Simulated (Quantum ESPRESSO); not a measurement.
# CF: electron bands

A single layer of CF with a hexagonal cell, 3.2 Å from its lowest to its highest nuclei; a = 2.607 Å in the plane. These bands were taken from a PBE calculation by Quantum ESPRESSO (a plane-wave cutoff of 1007 eV). Dots are the computed points. Zero is the top of the valence band.

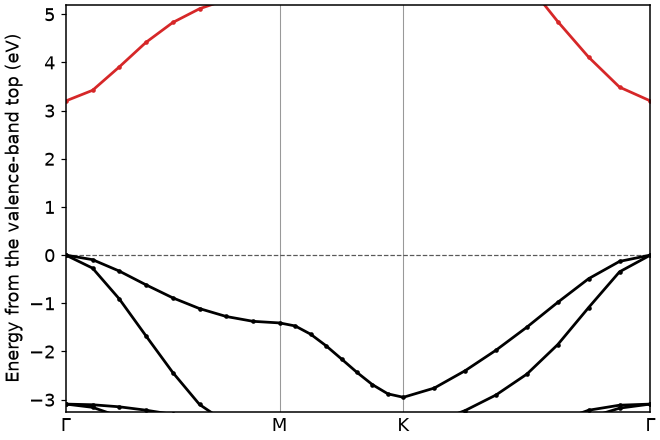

**Where on the path is the highest filled state?** At Γ.

**Where is the bottom of the conduction band?** At Γ.

**Is the gap on this path direct, and how large is it?** Direct, 3.20 eV.

Gaps from PBE tend to fall short of measured ones, often by a third or more.

Wall times in the study that this comes from, which may hold more runs than are used here (Quantum ESPRESSO's pw.x, PBE, CF, 4 atoms, cutoff 74 Ry), all on 8 MPI ranks of Arm Neoverse V1, shared host:

| run | k-mesh | wall time |
| --- | --- | --- |
| SCF | 15×15×1 | 9.6 s |
| bands at fixed density | – | 4.3 s |

Each time is that of one step. Some steps read the files of earlier runs, which need not all be listed here.

[This study's Quantum ESPRESSO runs used version 7.5.]
